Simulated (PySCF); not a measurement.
## NMR shielding calculation, with input and output: C5H6ClFO2

C5H6ClFO2, computed with GIAO PBE0/pcSseg-1 NMR shielding, non-relativistic, gas phase (PySCF 2.14.0).

The geometry comes from this level: GFN2-xTB, NEB image 1 of 0 to 8. It belongs to a series of runs on one base structure; here: NEB image 1 of 0 to 8. Figures and captions count atoms from 1; the log counts them from 0 in places.

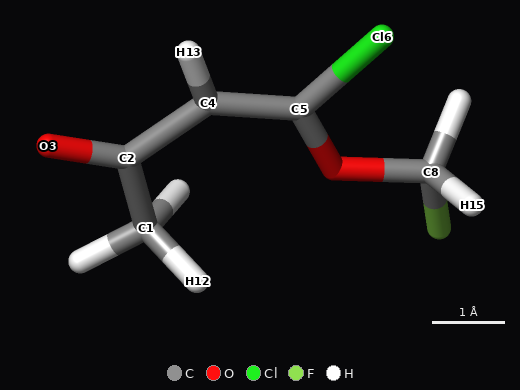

The structure (stick view, seen at a tilt; atoms are numbered from 1 in the order of the input). Bond lengths as drawn: C–C 1.34 to 1.50 Å, C–Cl 1.74 Å, C–F 1.35 Å, C–H 1.08 to 1.10 Å and C–O 1.21 to 1.40 Å.

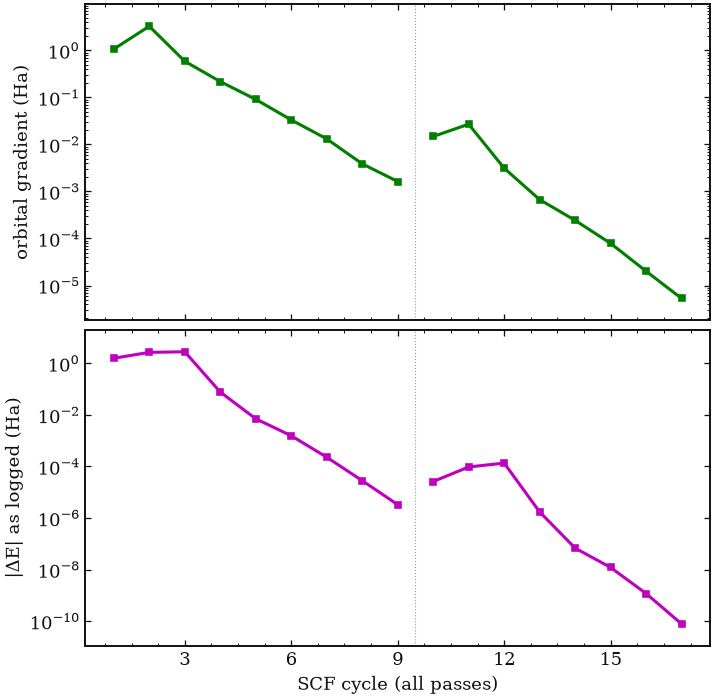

Convergence of the self-consistent field: orbital gradient and size of the energy change against the SCF cycle. The dotted line marks the change from a coarse to the final integration grid. The first 9 cycles use a coarse grid, the final grid takes over at cycle 10, and the field converges after 17 cycles in all.

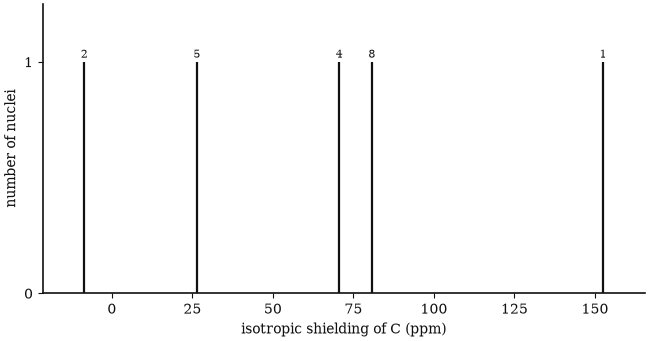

Isotropic shieldings of the carbon nuclei in this fixed geometry, labelled by atom number; shielding grows to the right, so chemical shift grows to the left. The least shielded is C2 (−8.6 ppm), the most shielded C1 (152.5 ppm).

These pictures come from the run below.

**The input**
```
{"job": {"kind": "nmr", "xc": "PBE0", "basis": "pcSseg-1", "pop": false}, "charge": 0, "multiplicity": 1}
C      1.712700     0.287800    -1.023900
C      1.792700    -0.908100    -0.119500
O      2.794300    -1.579400    -0.012200
C      0.592700    -1.263500     0.661700
C     -0.579100    -0.620200     0.716000
Cl    -1.840900    -1.235900     1.743600
O     -0.859100     0.493600     0.032300
C     -2.104400     1.119500     0.153300
F     -2.128300     2.077900    -0.794100
H      2.659500     0.411500    -1.543000
H      0.910000     0.157800    -1.745000
H      1.492900     1.179800    -0.442900
H      0.708700    -2.152500     1.263200
H     -2.937600     0.428600    -0.043700
H     -2.218500     1.611000     1.132300
```

The first line tells a small driver script what to run in PySCF; the rest is the geometry in Å.

Command:
```bash
OMP_NUM_THREADS=1 python <driver script> task.json out
```

**The program's output**
```
coarse grid: 14032 points
cycle   1  E = -903.5847711276  dE =  1.583e+00  |g| = 1.069e+00  |ddm| = 3.596e+00
cycle   2  E = -900.9029477509  dE =  2.682e+00  |g| = 3.271e+00  |ddm| = 7.499e+00
cycle   3  E = -903.7290276974  dE = -2.826e+00  |g| = 5.894e-01  |ddm| = 7.276e+00
cycle   4  E = -903.8065429152  dE = -7.752e-02  |g| = 2.178e-01  |ddm| = 8.522e-01
cycle   5  E = -903.8136458263  dE = -7.103e-03  |g| = 9.095e-02  |ddm| = 2.143e-01
cycle   6  E = -903.8152059844  dE = -1.560e-03  |g| = 3.332e-02  |ddm| = 1.006e-01
cycle   7  E = -903.8154350210  dE = -2.290e-04  |g| = 1.316e-02  |ddm| = 3.934e-02
cycle   8  E = -903.8154632555  dE = -2.823e-05  |g| = 3.875e-03  |ddm| = 1.501e-02
cycle   9  E = -903.8154665516  dE = -3.296e-06  |g| = 1.630e-03  |ddm| = 6.272e-03
final grid: 134040 points
cycle  10  E = -903.8952098908  dE = -2.607e-05  |g| = 1.479e-02  |ddm| = 2.927e-02
cycle  11  E = -903.8951140439  dE =  9.585e-05  |g| = 2.701e-02  |ddm| = 3.351e-02
cycle  12  E = -903.8952490158  dE = -1.350e-04  |g| = 3.128e-03  |ddm| = 2.508e-02
cycle  13  E = -903.8952507355  dE = -1.720e-06  |g| = 6.711e-04  |ddm| = 3.120e-03
cycle  14  E = -903.8952508032  dE = -6.775e-08  |g| = 2.427e-04  |ddm| = 6.938e-04
cycle  15  E = -903.8952508152  dE = -1.203e-08  |g| = 7.869e-05  |ddm| = 2.868e-04
cycle  16  E = -903.8952508164  dE = -1.170e-09  |g| = 2.010e-05  |ddm| = 6.960e-05
cycle  17  E = -903.8952508165  dE = -7.731e-11  |g| = 5.300e-06  |ddm| = 2.040e-05
converged SCF energy = -903.8952508165

GIAO shielding tensors (ppm)
atom      isotropic    diamagn.    paramagn.     s11        s22        s33       span
  0 C      152.515     251.553     -99.038    137.390    137.977    182.179     44.789
  1 C       -8.566     247.264    -255.831    -97.949    -30.526    102.777    200.726
  2 O     -335.151     396.289    -731.440   -927.124   -384.027    305.699   1232.824
  3 C       70.578     253.740    -183.162      0.313     96.708    114.713    114.399
  4 C       26.390     252.861    -226.471    -58.829     58.323     79.677    138.506
  5 Cl     671.531    1146.424    -474.893    501.926    547.252    965.415    463.489
  6 O      156.490     404.750    -248.259     76.927    168.327    224.218    147.291
  7 C       80.727     234.653    -153.926     58.895     73.477    109.808     50.913
  8 F      363.178     469.875    -106.697    287.738    350.952    450.844    163.106
  9 H       29.581      28.324       1.257     26.031     27.865     34.848      8.817
 10 H       29.237      31.227      -1.990     25.553     30.738     31.420      5.867
 11 H       29.191      31.283      -2.092     25.426     30.805     31.341      5.915
 12 H       26.156      31.469      -5.313     22.731     24.628     31.110      8.379
 13 H       25.460      26.853      -1.393     20.187     27.218     28.975      8.788
 14 H       25.611      26.783      -1.172     20.927     27.249     28.656      7.729
```

**Results in brief**

| quantity | value |
| --- | --- |
| outcome | converged |
| total energy | −903.895251 hartree |
| HOMO | −7.32 eV |
| LUMO | −1.50 eV |
| dipole moment | 4.23 D |
| isotropic shielding, C | −8.6 to 152.5 ppm |
| isotropic shielding, O | −335.2 to 156.5 ppm |
| isotropic shielding, Cl | 671.5 ppm |
| isotropic shielding, F | 363.2 ppm |
| isotropic shielding, H | 25.5 to 29.6 ppm |
| hardware | 1 CPU thread, shared host |
| wall time | 68 s |
| peak memory | 0.9 GiB |

Hardware: one thread of Intel Xeon at 2.5 GHz. The machine was shared with other jobs.
